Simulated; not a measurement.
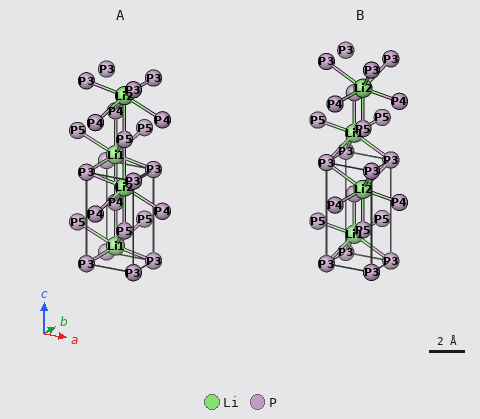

Two geometries of a crystal of Li2P3 (built on the A-type sesquioxide_164 type) (coarse preliminary run), drawn at one scale. One is the start of a relaxation, the other its converged end. A ball-and-stick model of the cell of the calculation, repeated 1 × 1 × 2 with one cell outlined, seen slightly off an axis.

Level of theory: DFT PBE, scalar-relativistic, plane waves, PAW. Settings: plane-wave cutoff 420 eV; k-point mesh 6 × 6 × 4; occupations gaussian; smearing width 0.1 eV; no spin polarisation; cell and atoms relaxed; force threshold 0.04 eV/Å; at most 70 steps.

Question: Which one is relaxed?

Answer: Structure A is the relaxed one. Case: A-type sesquioxide type (P-3m1, No. 164). The largest moves relative to the cell, 0.57 Å, are those of Li1 and Li2. Li1 goes along −c. By element the largest moves are Li 0.57 Å, P 0.14 Å. The drawn cell changes as follows: a = b 3.805 → 3.964 Å (+4.2 %), c 5.920 → 5.355 Å (−9.6 %); the volume changes by −1.9 %. Near-neighbour distances that change, for instance: Li1–P4 3.552 → 2.790 Å, Li1–P5 2.292 → 2.630 Å, Li1–P3 2.633 → 2.407 Å, Li1–P4 (another image) 2.368 → 2.565 Å. New bonds form: Li1–P4 (3.55 → 2.79 Å), Li2–P5 (3.55 → 2.79 Å). Among the angles between lasting bonds that change: Li1–P3–Li2 87.4° → 69.2°, Li1–P3–Li1 92.6° → 110.8°, Li2–P4–Li2 112.3° → 97.8°. The space group stays P-3m1 (No. 164). Over 5 accepted moves (6 points after the start) the energy falls by 211 meV per atom. The largest force component goes from 1.3 to 0.024 eV/Å. The pressure goes from 1.69 to 0.07 GPa. At 1 point the geometry stayed and the basis and grid were re-selected for the new cell (energy shift of 0.1 meV per atom at most each time). The run took 7.8 s on 1 thread of Intel(R) Xeon(R) 6975P-C (Granite Rapids), with other jobs on the host, peak memory 0.37 GiB.
